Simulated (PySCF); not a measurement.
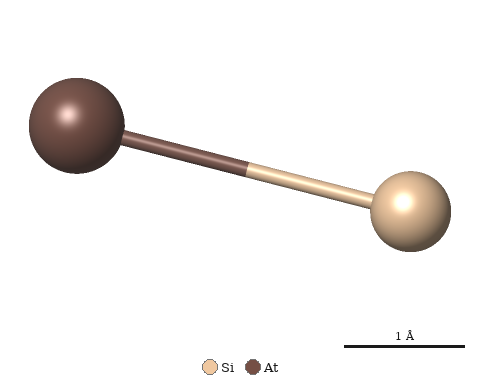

A diatomic species, drawn at its CCSD/def2-SVPD (UHF) bond length. State: charge −1, triplet. Singly occupied orbitals: π↑↑. Program: PySCF 2.14.0; Si def2-SVPD, At def2-SVPD with ECP60; scalar-relativistic core potentials.

Give the equilibrium distance, the harmonic wavenumber and the dissociation energy to ground-configuration atoms with CCSD(T)/def2-SVPD (UHF); CCSD/def2-SVPD (UHF); HF/def2-SVPD (UHF); MP2/def2-SVPD (UHF); PBE/def2-SVPD (UKS); PBE0/def2-SVPD (UKS); SCS-MP2/def2-SVPD (UHF); revPBE/def2-SVPD (UKS).

The species is SiAt(-).

```tsv
level	r_e (Å)	ω_e (cm⁻¹)	D_e (eV)
CCSD(T)/def2-SVPD (UHF)	2.870	192	1.13
CCSD/def2-SVPD (UHF)	2.877	188	1.07
HF/def2-SVPD (UHF)	2.928	168	0.80
MP2/def2-SVPD (UHF)	2.853	197	1.16
PBE/def2-SVPD (UKS)	2.800	216	1.59
PBE0/def2-SVPD (UKS)	2.783	220	1.51
SCS-MP2/def2-SVPD (UHF)	2.878	188	1.06
revPBE/def2-SVPD (UKS)	2.820	208	1.46
```
